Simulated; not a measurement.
Geometry relaxation, with input and output: Al$_{18}$HCl (part 3 of 3)

Continued. System: Al$_{18}$HCl (slab, 20 atoms in the cell). Method: DFT PBE-D3(BJ), scalar-relativistic, plane waves, PAW, no spin polarisation; cutoff 420 eV, 3×2×1 k-mesh, Gaussian smearing of 0.15 eV. The input holds or restrains some coordinates. It belongs to a series of runs on one base structure; here: end point B relaxed.

Geometry of the input (Å; fractional positions):
```
5.7276  0.0000  0.0000
4.2957  7.4403  0.0000
0.0000  0.0000  15.6765
Al 0.1667  0.1111  0.0638
Al 0.6667  0.1111  0.0638
Al 0.1667  0.4444  0.0638
Al 0.6667  0.4444  0.0638
Al 0.1667  0.7778  0.0638
Al 0.6667  0.7778  0.0638
Al -0.1667  0.2222  0.2129
Al 0.3333  0.2222  0.2129
Al -0.1667  0.5556  0.2129
Al 0.3333  0.5556  0.2129
Al -0.1667  0.8889  0.2129
Al 0.3333  0.8889  0.2129
Al 0.0000  0.0000  0.3621
Al 0.5000  0.0000  0.3621
Al -0.0000  0.3333  0.3621
Al 0.5000  0.3333  0.3621
Al -0.0000  0.6667  0.3621
Al 0.5000  0.6667  0.3621
Cl 0.2500  0.1667  0.4763
H  -0.1667  0.5556  0.3423
```

Trajectory as extended XYZ, continued:
```
20
Lattice="5.7276 0.0000 0.0000 4.2957 7.4403 0.0000 0.0000 0.0000 15.6765" Properties=species:S:1:pos:R:3:forces:R:3 step=7 energy=-10771.92470
Al    1.4319    0.8267    1.0000   -0.0688  -0.0403   0.1908
Al    4.2957    0.8267    1.0000    0.0343   0.0339   0.0972
Al    2.8638    3.3068    1.0000    0.0293   0.0389   0.0091
Al    5.7276    3.3068    1.0000   -0.0260   0.1678  -0.1377
Al    4.2957    5.7869    1.0000    0.0200  -0.0829  -0.0045
Al    7.1595    5.7869    1.0000    0.0038  -0.1256  -0.1487
Al    0.0158    1.6556    3.2814    0.0021  -0.0022   0.0046
Al    2.8729    1.6246    3.4109    0.0006   0.0046   0.0044
Al    1.4507    4.1652    3.2351   -0.0014   0.0048  -0.0595
Al    4.3360    4.1488    3.3026    0.0024   0.0106   0.0020
Al    2.8805    6.6139    3.2890    0.0061  -0.0077   0.0014
Al    5.7594    6.6347    3.3496   -0.0059   0.0011   0.0004
Al   -0.0828   -0.0242    5.5667   -0.0136  -0.0019   0.0033
Al    2.9221   -0.1843    5.6971   -0.0129   0.0206   0.0494
Al    1.4452    2.2917    5.8151    0.0158   0.0578  -0.0195
Al    4.4092    2.5120    5.6554   -0.0041  -0.0086   0.0023
Al    2.9798    4.9412    5.7031   -0.0121  -0.0224   0.0059
Al    5.7348    4.9600    5.7113    0.0147  -0.0004  -0.0148
Cl    2.2862    0.9849    7.7514    0.0233  -0.0591  -0.0303
H     1.5422    3.9691    5.0177   -0.0076   0.0110   0.0443
20
Lattice="5.7276 0.0000 0.0000 4.2957 7.4403 0.0000 0.0000 0.0000 15.6765" Properties=species:S:1:pos:R:3:forces:R:3 step=10 energy=-10771.93582
Al    1.4319    0.8267    1.0000   -0.0832  -0.0239   0.2164
Al    4.2957    0.8267    1.0000    0.0519   0.0347   0.1132
Al    2.8638    3.3068    1.0000    0.0584   0.0337  -0.0202
Al    5.7276    3.3068    1.0000   -0.0477   0.1493  -0.1614
Al    4.2957    5.7869    1.0000    0.0090  -0.0822  -0.0135
Al    7.1595    5.7869    1.0000    0.0085  -0.1033  -0.1580
Al    0.0249    1.6559    3.2842   -0.0003   0.0069  -0.0057
Al    2.8800    1.6248    3.4082    0.0028   0.0069  -0.0018
Al    1.4566    4.1616    3.2087    0.0001  -0.0020   0.0472
Al    4.3316    4.1569    3.3038   -0.0043  -0.0024   0.0008
Al    2.8869    6.6107    3.2912   -0.0043  -0.0002   0.0029
Al    5.7568    6.6412    3.3528   -0.0011   0.0046   0.0167
Al   -0.0784   -0.0077    5.5703    0.0289   0.0194   0.0114
Al    2.9368   -0.1928    5.7012   -0.0208   0.0097   0.0388
Al    1.4857    2.3536    5.8038   -0.0003  -0.0290  -0.0109
Al    4.4280    2.5111    5.6553   -0.0261  -0.0091   0.0108
Al    2.9671    4.9292    5.7107    0.0009   0.0055  -0.0036
Al    5.7166    4.9749    5.7019   -0.0062   0.0123   0.0056
Cl    2.3496    0.8210    7.7423    0.0158  -0.0220  -0.0486
H     1.4919    4.0315    4.9948    0.0179  -0.0088  -0.0407
20
Lattice="5.7276 0.0000 0.0000 4.2957 7.4403 0.0000 0.0000 0.0000 15.6765" Properties=species:S:1:pos:R:3:forces:R:3 step=13 energy=-10771.93923
Al    1.4319    0.8267    1.0000   -0.0820  -0.0293   0.2085
Al    4.2957    0.8267    1.0000    0.0581   0.0322   0.1206
Al    2.8638    3.3068    1.0000    0.0556   0.0415  -0.0382
Al    5.7276    3.3068    1.0000   -0.0476   0.1410  -0.1712
Al    4.2957    5.7869    1.0000    0.0114  -0.0834  -0.0039
Al    7.1595    5.7869    1.0000    0.0095  -0.0974  -0.1417
Al    0.0246    1.6567    3.2762   -0.0029  -0.0023   0.0013
Al    2.8815    1.6224    3.3961   -0.0009   0.0000  -0.0061
Al    1.4552    4.1624    3.2061   -0.0084   0.0005  -0.0253
Al    4.3287    4.1571    3.3019    0.0013   0.0032   0.0072
Al    2.8903    6.6094    3.2964   -0.0002   0.0048   0.0047
Al    5.7555    6.6394    3.3643    0.0005  -0.0066  -0.0098
Al   -0.0601   -0.0085    5.5743    0.0105  -0.0008   0.0071
Al    2.9448   -0.2206    5.7069   -0.0145   0.0199  -0.0079
Al    1.4794    2.3378    5.7773   -0.0086   0.0054  -0.0037
Al    4.4151    2.4964    5.6532   -0.0100   0.0015   0.0043
Al    2.9746    4.9195    5.7112    0.0021  -0.0029  -0.0067
Al    5.7218    4.9504    5.7043    0.0137  -0.0191  -0.0110
Cl    2.4269    0.7238    7.7442    0.0100  -0.0020   0.0299
H     1.5192    4.0132    4.9670    0.0022  -0.0062   0.0419
20
Lattice="5.7276 0.0000 0.0000 4.2957 7.4403 0.0000 0.0000 0.0000 15.6765" Properties=species:S:1:pos:R:3:forces:R:3 step=15 energy=-10771.94326
Al    1.4319    0.8267    1.0000   -0.0857  -0.0330   0.1820
Al    4.2957    0.8267    1.0000    0.0738   0.0324   0.1333
Al    2.8638    3.3068    1.0000    0.0618   0.0541  -0.0615
Al    5.7276    3.3068    1.0000   -0.0588   0.1158  -0.1782
Al    4.2957    5.7869    1.0000    0.0116  -0.0861   0.0103
Al    7.1595    5.7869    1.0000    0.0171  -0.0866  -0.1284
Al    0.0196    1.6548    3.2733   -0.0015  -0.0083   0.0068
Al    2.8762    1.6194    3.3831   -0.0007  -0.0098  -0.0081
Al    1.4498    4.1610    3.2043   -0.0102   0.0032  -0.0436
Al    4.3214    4.1574    3.3047    0.0009  -0.0018   0.0034
Al    2.8911    6.6109    3.3097   -0.0087   0.0089   0.0140
Al    5.7526    6.6338    3.3752    0.0083  -0.0139  -0.0305
Al   -0.0351   -0.0117    5.5876    0.0110  -0.0154   0.0119
Al    2.9451   -0.2421    5.7292   -0.0305   0.0392  -0.0100
Al    1.4652    2.3176    5.7614   -0.0178   0.0174  -0.0133
Al    4.3926    2.4795    5.6565   -0.0041   0.0092   0.0028
Al    2.9862    4.9140    5.7150    0.0092  -0.0061  -0.0162
Al    5.7369    4.9149    5.7066    0.0146  -0.0185  -0.0135
Cl    2.5579    0.5944    7.7975    0.0127   0.0033   0.0648
H     1.5562    3.9853    4.9527   -0.0027  -0.0043   0.0744
20
Lattice="5.7276 0.0000 0.0000 4.2957 7.4403 0.0000 0.0000 0.0000 15.6765" Properties=species:S:1:pos:R:3:forces:R:3 step=18 energy=-10771.95654
Al    1.4319    0.8267    1.0000   -0.0863  -0.0414   0.1227
Al    4.2957    0.8267    1.0000    0.0945   0.0351   0.1497
Al    2.8638    3.3068    1.0000    0.0859   0.0528  -0.0995
Al    5.7276    3.3068    1.0000   -0.0931   0.0787  -0.1766
Al    4.2957    5.7869    1.0000    0.0186  -0.0905   0.0420
Al    7.1595    5.7869    1.0000    0.0131  -0.0517  -0.1092
Al    0.0101    1.6484    3.2761    0.0016  -0.0172   0.0155
Al    2.8657    1.6111    3.3598    0.0068  -0.0138  -0.0116
Al    1.4396    4.1570    3.2020   -0.0176   0.0121  -0.0588
Al    4.3038    4.1566    3.3080    0.0167  -0.0100  -0.0003
Al    2.8812    6.6151    3.3431   -0.0218   0.0105   0.0235
Al    5.7444    6.6235    3.3884    0.0243  -0.0194  -0.0567
Al   -0.0040   -0.0114    5.6169   -0.0043  -0.0430   0.0247
Al    2.9240   -0.2517    5.7976   -0.0679   0.1007   0.0090
Al    1.4313    2.3028    5.7207   -0.0077   0.0096  -0.0012
Al    4.3467    2.4664    5.6623   -0.0010   0.0037   0.0014
Al    2.9923    4.9227    5.7191    0.0210  -0.0111  -0.0303
Al    5.7468    4.8788    5.7152    0.0080  -0.0124  -0.0212
Cl    2.8088    0.3593    7.9317    0.0065   0.0130   0.0606
H     1.5906    3.9684    4.9383    0.0029  -0.0059   0.1172
20
Lattice="5.7276 0.0000 0.0000 4.2957 7.4403 0.0000 0.0000 0.0000 15.6765" Properties=species:S:1:pos:R:3:forces:R:3 step=21 energy=-10771.97321
Al    1.4319    0.8267    1.0000   -0.0742  -0.0331   0.0743
Al    4.2957    0.8267    1.0000    0.0821   0.0396   0.1417
Al    2.8638    3.3068    1.0000    0.1001   0.0350  -0.0915
Al    5.7276    3.3068    1.0000   -0.1184   0.0632  -0.1395
Al    4.2957    5.7869    1.0000    0.0225  -0.0903   0.0758
Al    7.1595    5.7869    1.0000    0.0072  -0.0370  -0.0785
Al   -0.0003    1.6338    3.2947    0.0056   0.0074   0.0052
Al    2.8587    1.6068    3.3514   -0.0048   0.0071   0.0009
Al    1.4355    4.1470    3.2272    0.0044   0.0010  -0.0117
Al    4.2984    4.1506    3.3124   -0.0015  -0.0023  -0.0034
Al    2.8559    6.6213    3.3772   -0.0083  -0.0088  -0.0100
Al    5.7416    6.6146    3.3810   -0.0070   0.0022  -0.0105
Al   -0.0223   -0.0144    5.6494    0.0013   0.0111  -0.0068
Al    2.8652   -0.1791    5.8991    0.0034   0.0011   0.0377
Al    1.3996    2.2952    5.7096   -0.0047   0.0150  -0.0031
Al    4.3116    2.4810    5.6769    0.0061   0.0067   0.0036
Al    2.9795    4.9679    5.7142   -0.0146  -0.0050   0.0070
Al    5.7369    4.8972    5.7341    0.0033   0.0080  -0.0151
Cl    2.9283    0.2887    8.0673   -0.0078  -0.0140  -0.0064
H     1.5718    3.9870    5.0022    0.0052  -0.0069   0.0304
20
Lattice="5.7276 0.0000 0.0000 4.2957 7.4403 0.0000 0.0000 0.0000 15.6765" Properties=species:S:1:pos:R:3:forces:R:3 step=24 energy=-10771.97807
Al    1.4319    0.8267    1.0000   -0.0591  -0.0178   0.0375
Al    4.2957    0.8267    1.0000    0.0539   0.0611   0.0923
Al    2.8638    3.3068    1.0000    0.0969  -0.0007  -0.0640
Al    5.7276    3.3068    1.0000   -0.1271   0.0632  -0.1152
Al    4.2957    5.7869    1.0000    0.0557  -0.0659   0.0895
Al    7.1595    5.7869    1.0000   -0.0361  -0.0204  -0.0638
Al   -0.0100    1.6487    3.3170   -0.0013   0.0075   0.0004
Al    2.8537    1.6234    3.3539   -0.0009   0.0022  -0.0160
Al    1.4359    4.1489    3.2623   -0.0121   0.0085  -0.0016
Al    4.2938    4.1599    3.3204    0.0015  -0.0006  -0.0024
Al    2.8282    6.6309    3.3887    0.0076  -0.0032  -0.0130
Al    5.7335    6.6286    3.3846    0.0049  -0.0070  -0.0033
Al   -0.0592    0.0184    5.6700   -0.0023   0.0009   0.0100
Al    2.8469   -0.1325    6.0498    0.0229  -0.0035   0.0330
Al    1.3939    2.3037    5.7140    0.0064  -0.0043   0.0049
Al    4.2922    2.5074    5.7047   -0.0073  -0.0080   0.0076
Al    2.9570    5.0147    5.7298   -0.0014   0.0059   0.0091
Al    5.7135    4.9415    5.7419    0.0033  -0.0047   0.0134
Cl    2.8642    0.1998    8.2295   -0.0008  -0.0085  -0.0137
H     1.5461    4.0175    5.0793   -0.0046  -0.0045  -0.0047
20
Lattice="5.7276 0.0000 0.0000 4.2957 7.4403 0.0000 0.0000 0.0000 15.6765" Properties=species:S:1:pos:R:3:forces:R:3 step=27 energy=-10771.99105
Al    1.4319    0.8267    1.0000   -0.0079  -0.0198  -0.0598
Al    4.2957    0.8267    1.0000    0.0082   0.0745  -0.0219
Al    2.8638    3.3068    1.0000    0.1061  -0.1038  -0.0385
Al    5.7276    3.3068    1.0000   -0.1346   0.0569  -0.0293
Al    4.2957    5.7869    1.0000    0.1441  -0.0208   0.0755
Al    7.1595    5.7869    1.0000   -0.1155   0.0078  -0.0565
Al   -0.0080    1.6516    3.3755    0.0103  -0.0016   0.0081
Al    2.8629    1.6434    3.3423    0.0057  -0.0131   0.0183
Al    1.4266    4.1437    3.3388    0.0193  -0.0014   0.0185
Al    4.3023    4.1474    3.3609   -0.0106  -0.0104   0.0166
Al    2.8378    6.6207    3.3918   -0.0341   0.0180   0.0447
Al    5.7414    6.6194    3.3766    0.0158   0.0224   0.0445
Al   -0.0874    0.0209    5.7207   -0.0137  -0.0241   0.0152
Al    2.8889   -0.1040    6.5002   -0.0032   0.0006  -0.1514
Al    1.4654    2.2232    5.7463    0.0350   0.0239   0.0082
Al    4.2859    2.5008    5.7818   -0.0278  -0.0049  -0.0064
Al    2.9237    5.0360    5.7759    0.0114  -0.0062  -0.0038
Al    5.7132    4.9928    5.8092   -0.0301   0.0197  -0.0132
Cl    2.8091    0.0856    8.6502    0.0087  -0.0234   0.1041
H     1.4922    3.9871    5.2336    0.0129   0.0056   0.0265
20
Lattice="5.7276 0.0000 0.0000 4.2957 7.4403 0.0000 0.0000 0.0000 15.6765" Properties=species:S:1:pos:R:3:forces:R:3 step=30 energy=-10771.99582
Al    1.4319    0.8267    1.0000   -0.0123  -0.0170  -0.0341
Al    4.2957    0.8267    1.0000    0.0119   0.0743   0.0048
Al    2.8638    3.3068    1.0000    0.0956  -0.0963  -0.0212
Al    5.7276    3.3068    1.0000   -0.1232   0.0613  -0.0100
Al    4.2957    5.7869    1.0000    0.1435  -0.0171   0.1122
Al    7.1595    5.7869    1.0000   -0.1200   0.0051  -0.0226
Al   -0.0070    1.6570    3.3804    0.0044  -0.0029  -0.0019
Al    2.8627    1.6457    3.3463   -0.0025   0.0024   0.0030
Al    1.4303    4.1485    3.3453    0.0008   0.0003   0.0001
Al    4.2999    4.1530    3.3615   -0.0003  -0.0005   0.0010
Al    2.8264    6.6314    3.4061    0.0050  -0.0003  -0.0021
Al    5.7401    6.6291    3.3920   -0.0078   0.0031  -0.0010
Al   -0.0936    0.0239    5.7373    0.0103  -0.0004  -0.0081
Al    2.8773   -0.1060    6.4693   -0.0105  -0.0040  -0.0061
Al    1.4590    2.2339    5.7531    0.0115  -0.0078  -0.0022
Al    4.2735    2.4962    5.7856    0.0012   0.0034  -0.0031
Al    2.9252    5.0406    5.7787   -0.0056  -0.0110  -0.0049
Al    5.6977    4.9917    5.8078    0.0038   0.0082  -0.0052
Cl    2.8256   -0.0010    8.6382    0.0019   0.0036  -0.0060
H     1.4944    3.9989    5.2567   -0.0077  -0.0044   0.0072
```

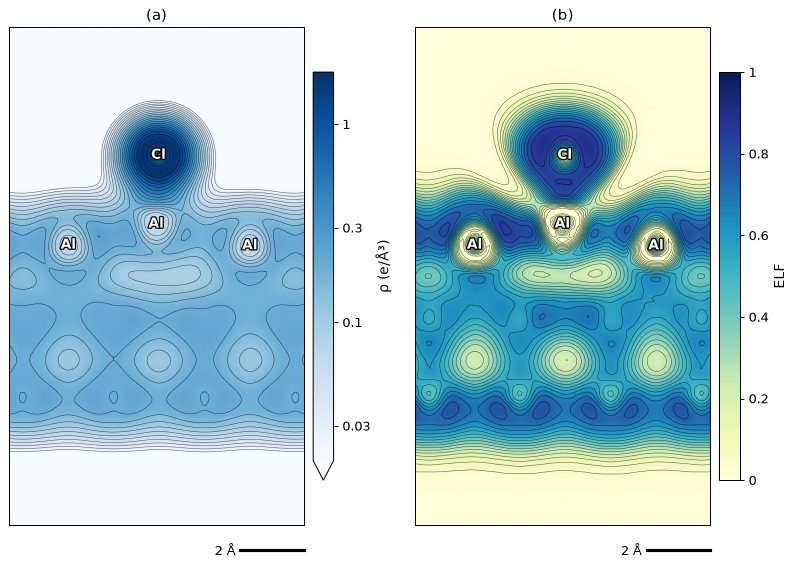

Fig. 1: (a) valence pseudo-density; (b) electron localisation function on the (100) plane of the calculation cell, a cut from vacuum to vacuum. The section cuts through Al and Cl sites. Al–Cl (2.17 Å): the density is about 0.65 e/Å³ at the midpoint; the ELF is about 0.85 at the midpoint. The density dies away to nearly zero in the vacuum. The fields are those of the smooth PAW valence density.

Results in brief:

| quantity | value |
| --- | --- |
| outcome | converged under the restraints of the input |
| electrons treated | 62 |
| free energy | −10771.9958 eV |
| Fermi energy | 1.193 eV |
| final volume | 668.05 Å³ |
| largest force (length of the vector) at the end, held atoms and coordinates included | 0.183 eV/Å |
| hardware | 1 thread of Arm Neoverse V2, 24 GiB of memory available, shared host |
| wall time | 4.7 min |
| peak memory | 0.66 GiB |

Remarks:

The program warns: the exchange-correlation potential is rough where the density is thin.
